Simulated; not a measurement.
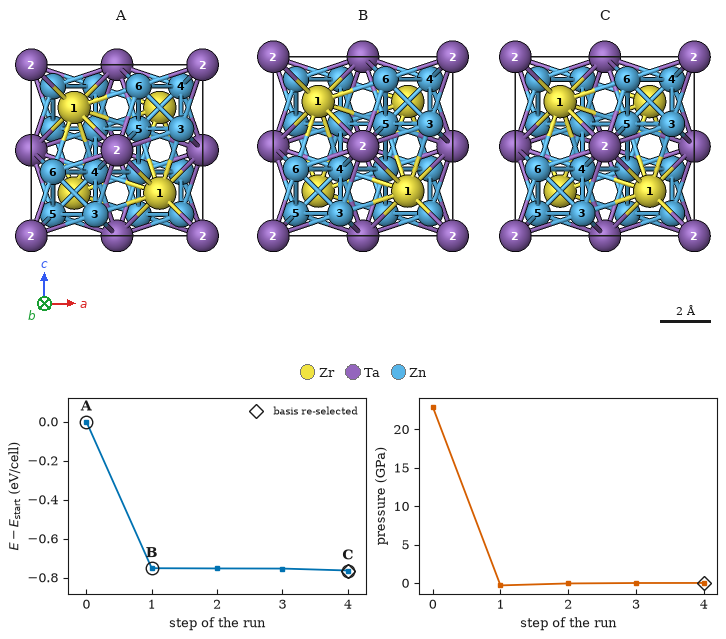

Frames of a relaxation of crystalline ZrTaZn₄ (built on the HoCdCu4 type) (coarse preliminary run), marked on the history of the run. Style: ball-and-stick. Shown: the conventional cell (4 times the calculation's cell), along the b axis. Lengths and directions refer to the drawn axes.

Case: HoCdCu4 type (F-43m, No. 216).

All numbers below come from DFT PBE, scalar-relativistic, plane waves, PAW. Settings: plane-wave cutoff 420 eV; k-point mesh 4 × 4 × 4; occupations gaussian; smearing width 0.1 eV; no spin polarisation; cell and atoms relaxed; force threshold 0.04 eV/Å; at most 70 steps.

**Describe the path.**

Over 3 accepted moves (4 points after the start) the energy falls by 0.764 eV per cell of the calculation. The largest force component goes from 0.1 to 0.0003 eV/Å. Pressure: 22.94 GPa at the start and 0.00 GPa at the end. The SCF was repeated once at an unchanged geometry on a basis and grid sized afresh for the cell, which shifted the energy by 9.9 meV per cell of the calculation at most. The largest moves relative to the cell, 0.005 Å, are those of Zn3, Zn4, Zn5 and Zn6. Zn3 goes along [1 −1 −1]. Zr and Ta stay in place. The drawn cell changes as follows: a = b = c 6.933 → 7.251 Å (+4.6 %); the volume changes by +14.4 %. Some distances before and after: Zr1–Ta2 3.002 → 3.140 Å, Ta2–Zn3 2.873 → 3.005 Å, Zr1–Zn3 2.876 → 3.007 Å, Zn3–Zn4 2.436 → 2.555 Å. The space group stays F-43m (No. 216). Energy changes below include the shifts from bases selected anew. From step 0 to 1: volume +14.7 %, energy −0.752 eV per cell of the calculation. From step 1 to 4: volume −0.3 %, energy −11.8 meV per cell of the calculation.

```json
{"step": "0", "E − E(0), meV/atom": "0.00", "largest force component, eV/Å": "0.1023", "pressure, GPa": "22.94", "volume, Å³/atom": "13.884", "note": ""}
{"step": "1", "E − E(0), meV/atom": "-125.38", "largest force component, eV/Å": "0.0699", "pressure, GPa": "-0.31", "volume, Å³/atom": "15.927", "note": ""}
{"step": "2", "E − E(0), meV/atom": "-125.57", "largest force component, eV/Å": "0.0475", "pressure, GPa": "-0.06", "volume, Å³/atom": "15.894", "note": ""}
{"step": "3", "E − E(0), meV/atom": "-125.68", "largest force component, eV/Å": "0.0000", "pressure, GPa": "0.00", "volume, Å³/atom": "15.886", "note": ""}
{"step": "4", "E − E(0), meV/atom": "-127.34", "largest force component, eV/Å": "0.0003", "pressure, GPa": "0.00", "volume, Å³/atom": "15.886", "note": "same geometry, new basis"}
```

Timing: the PBE cell relaxation behind this (6 atoms in its input) took 19 s of wall time on one thread of Arm Neoverse V1, with a peak memory of 0.36 GiB. Command: `dft run input.yaml --threads 1 --pin off --max-ram 2560MiB --backend cpu --events-out ev --progress --plain --runs-dir out`. The host was shared, and the program was a development build.
